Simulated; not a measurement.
# KYSe₂ seen along its three axes

KYSe₂ in the tetragonal space group P4̄m2, a = 4.376 Å and c = 7.549 Å. The picture shows the structure after relaxing cell and atoms with LDA.

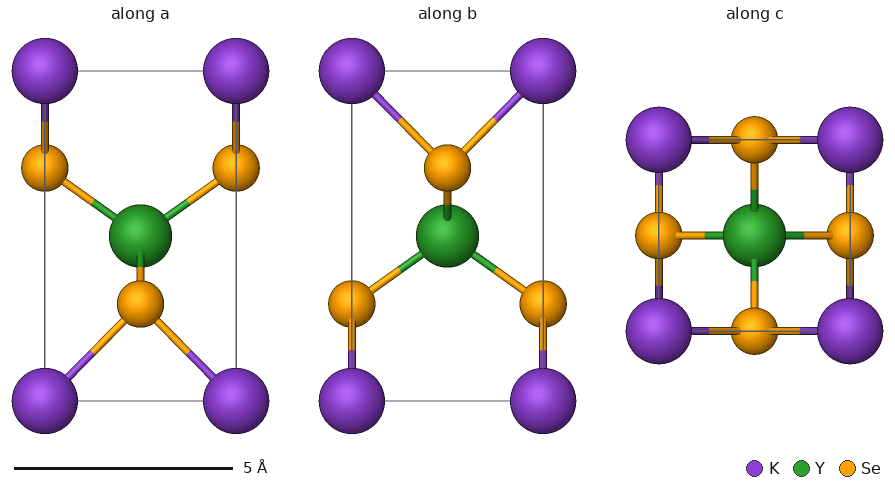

Down c the outline of the cell is a square, 4.38 Å on a side. The other two views show the cell's height c = 7.55 Å.

Atoms that lie behind one another merge in such a view: the 13 balls drawn show at 8 places down a, 8 places down b and 9 places down c.

The structure was constructed for the calculation and doesn't come from an experiment.

Cost of the run (cell relaxation, LDA, KYSe2, 4 atoms, k-mesh 6×6×4, cutoff 420 eV): 9.6 s of wall time on 4 threads of Arm Neoverse V1, shared host.
